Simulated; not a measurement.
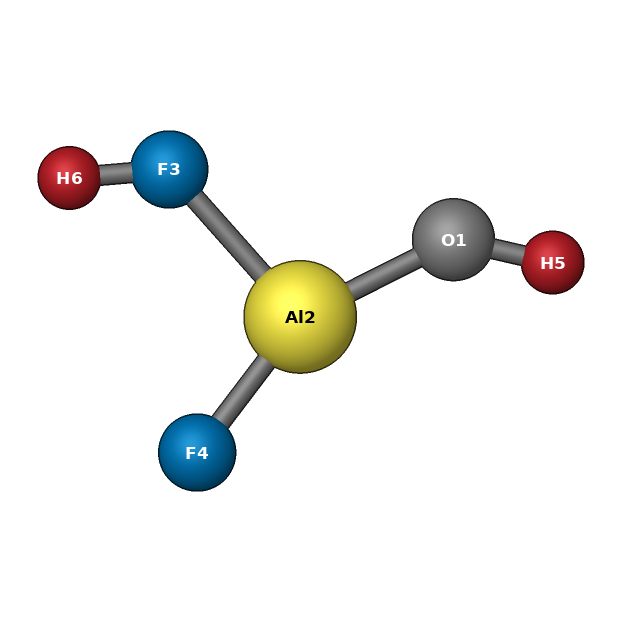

The questions are on Mulliken charges. Charge +1, singlet. The geometry was computed by an optimisation with PBE0-D4/def2-TZVP. No frequency run is at hand to confirm it as a minimum. Properties computed with RKS PBE0-D4/def2-TZVP.

Question: Which atom carries the highest charge (most positive or least negative)?

Answer: Al2 (0.95 e).

Question: And the lowest?

Answer: O1 (−0.44 e).

Give the Mulliken charges atom by atom.

```json
{"atom": "O1", "value (e)": "−0.44"}
{"atom": "Al2", "value (e)": "0.95"}
{"atom": "F3", "value (e)": "−0.19"}
{"atom": "F4", "value (e)": "−0.21"}
{"atom": "H5", "value (e)": "0.38"}
{"atom": "H6", "value (e)": "0.50"}
```

Mulliken values depend strongly on the basis set and can even reverse the polarity of a bond.

Timing: the PBE0-D4/def2-TZVP run behind this (6 atoms in its input) took 18 s (wall time) on 2 threads of Arm Neoverse V1. The host was shared with other jobs. The program was a development build.
